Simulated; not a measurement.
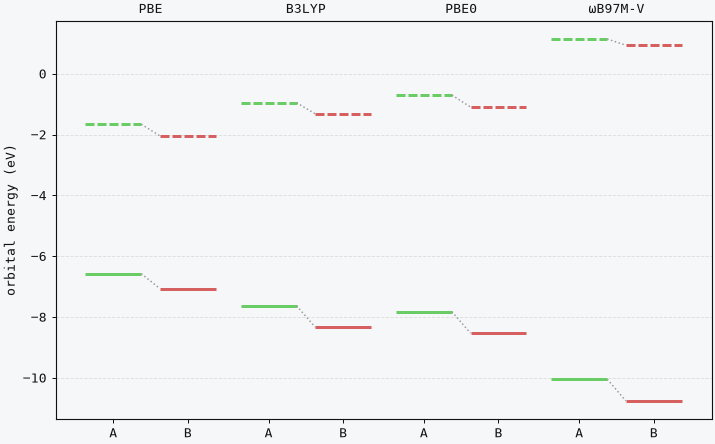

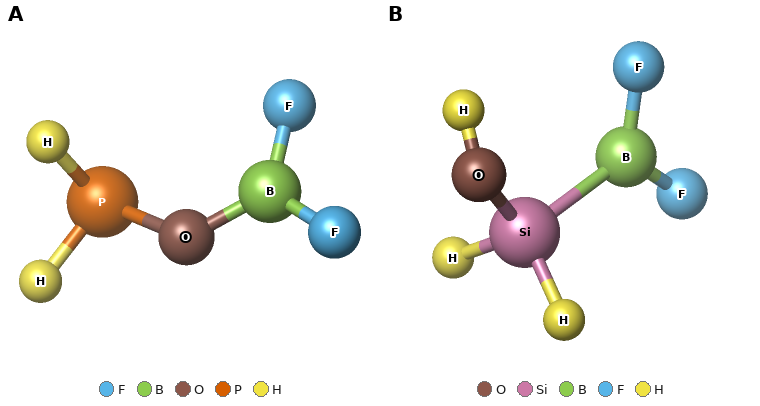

One change: A, BPH₂OF₂ (SMILES FB(F)OP), becomes B, BSiH₃OF₂ (SMILES O[SiH2]B(F)F). PH₂O (bound through O) on B is replaced by SiH₃O (bound through Si). HOMO (solid) and LUMO (dashed) computed in def2-TZVPP at PBE0-D4/def2-TZVP geometries, both minima by their frequencies, gas phase. Empty levels above zero depend strongly on the basis.

What does the change do to HOMO and LUMO?

PBE: the HOMO falls by 0.49 eV, the LUMO falls by 0.38 eV, and the separation goes from 4.91 to 5.02 eV. B3LYP: the HOMO falls by 0.70 eV, the LUMO falls by 0.37 eV, and the separation goes from 6.68 to 7.01 eV. PBE0: the HOMO falls by 0.71 eV, the LUMO falls by 0.39 eV, and the separation goes from 7.12 to 7.44 eV. ωB97M-V: the HOMO falls by 0.72 eV, the LUMO falls by 0.20 eV, and the separation goes from 11.19 to 11.70 eV.

Do the functionals agree on the effect?

They agree on the direction for both levels; the HOMO shift lies between −0.72 and −0.49 eV and the LUMO shift between −0.39 and −0.20 eV, while the separations themselves differ by up to 6.7 eV between functionals.

Caveats: one conformer of each flexible molecule.
